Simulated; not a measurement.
Input of the run:

```
crystal:
  lattice:
    - [4.784653202, 0.0, 0.0]
    - [0.0, 4.784653202, 0.0]
    - [0.0, 0.0, 4.784653202]
  atoms:
    - { symbol: Ta, position: [0.5, 0.5, 0.5] }
    - { symbol: Br, position: [0.5, 0.0, 0.0] }
    - { symbol: Br, position: [0.0, 0.5, 0.0] }
    - { symbol: Br, position: [0.0, 0.0, 0.5] }
    - { symbol: F, position: [0.0, 0.0, 0.0] }
basis:
  ecutwfc: 420
kpoints:
  mp_grid: { grid: [8, 8, 8] }
  band_path:
    path:
      - [[0.0, 0.0, 0.0], [0.0, 0.5, 0.0], [0.5, 0.5, 0.0], [0.0, 0.0, 0.0], [0.5, 0.5, 0.5], [0.0, 0.5, 0.0]]
      - [[0.5, 0.5, 0.5], [0.5, 0.5, 0.0]]
    npoints: 14
hamiltonian:
  xc: pbe
scf:
  occupations: { method: gaussian, width: 0.1 }
  n_extra_bands: 12
output:
  forces: true
  stress: true
  eigenvalues: true
  populations: true
  dos: { projected: true, de: 0.02, nscf_kmesh: { grid: [10, 10, 10] } }
  bader: true
  write_density: true
  write_potential: true
  elf: true
  volumetric_format: npy
```

Command:
```bash
dft run input.yaml --threads 1 --pin off --max-ram 2048MiB --backend cpu --events-out ev --progress --plain --runs-dir out
```

What will the band structure look like? The path is Γ–X–M–Γ–R–X|R–M.

A metal: bands cross the Fermi level along this path. Bands cross the Fermi level on every line of the path. At M the nearest levels lie 0.20 eV below and 0.12 eV above the Fermi level.

The structure is an invented one, so it need not be a known or stable phase. The electron count is odd and the run has no spin polarisation, so a magnetic state may lie lower. The starting guess was a poor one. Spin-orbit coupling is left out, which matters for Ta.

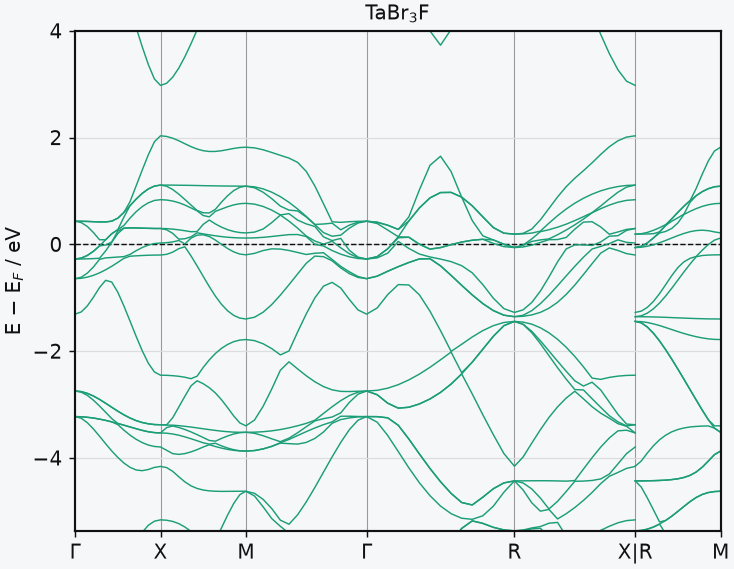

Band structure. Energies are counted from the Fermi level.

The PBE single point behind this (5 atoms in its input) took 43 s (wall time) on one thread of Intel Xeon Platinum 8375C (Ice Lake), with a peak memory of 0.51 GiB. The host was shared, so the time is rough. The program was a development build.
